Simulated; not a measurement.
# The band structure of 2H-ZrCl₂ bilayer, 2H (AA')

2H-ZrCl₂ bilayer, 2H (AA'), a = 3.332 Å in the plane. The plot shows bands calculated with the LDA functional (a plane-wave cutoff of 420 eV and 18 × 18 × 1 k-points). Zero is the top of the valence band.

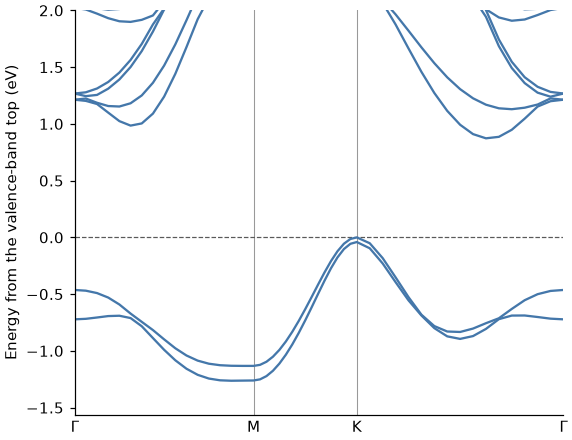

## Exercises

1. Where on the path is the highest filled state?
2. Where does the lowest empty state lie?
3. Is the gap on this path direct, and how large is it?

## Answers

1. At K.
2. Between Γ and K (about 37 % of the way from Γ).
3. Indirect, 0.87 eV; the smallest vertical gap is 1.58 eV.

LDA as a rule gives too small a gap, so the measured one is probably larger.

The run (SCF, bands and DOS, LDA, ZrCl2, 6 atoms, k-mesh 18×18×1, cutoff 420 eV) took 18 s on 4 threads of Intel Xeon Platinum 8375C at 2.90GHz (Ice Lake), shared host.
